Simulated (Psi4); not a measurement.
**GeBrF (SMILES [F][Ge][Br]): the HOMO–LUMO gap, rung by rung**

The species is GeBrF (3 atoms), meant as a singlet with charge 0. As SMILES, `[F][Ge][Br]`. The shape was relaxed beforehand at PBE0/def2-TZVP.

```xyz
3

F    -0.7821    1.2223   -0.2638
Ge   -0.6431   -0.5109   -0.4482
Br    1.3935   -0.8250    0.6623
```

Quantity: the HOMO–LUMO gap, in eV. The values are calculated.

```
                                 level                    kind  program  value (eV)  CPU time
   PBE-D4/def2-TZVPP (density fitting)                     GGA     Psi4        3.39      73 s
r2SCAN-D4/def2-TZVPP (density fitting)                meta-GGA     Psi4        3.72   2.4 min
 B3LYP-D4/def2-TZVPP (density fitting)           global hybrid     Psi4        4.83      58 s
  PBE0-D4/def2-TZVPP (density fitting)           global hybrid     Psi4        5.25      44 s
  wB97M-V/def2-TZVPP (density fitting)  range-separated hybrid     Psi4        9.31   2.6 min
```

All-electron rows without a relativistic Hamiltonian named are non-relativistic. The values span 3.39 to 9.31 eV. Orbital gaps aren't excitation energies; they tend to grow with the share of exact exchange. CPU times are rough (shared hosts).

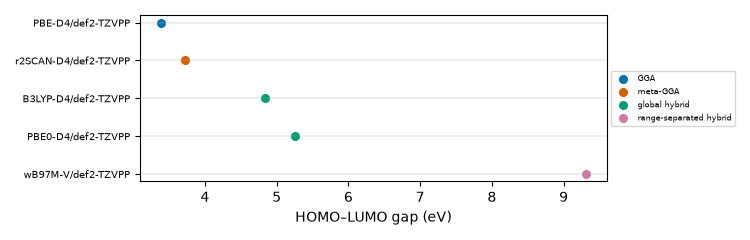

The values of the table, level by level.

Time and hardware: 5 timed runs behind this (inputs of 3 atoms) needed 29 to 98 s of wall time each (median 68 s), on 2 threads of Intel Xeon at 2.5 GHz (Skylake/Cascade Lake). Launch command of the longest: `psi4 -i brfge.inp -o brfge.out -n 2`. The machines were shared with other jobs.
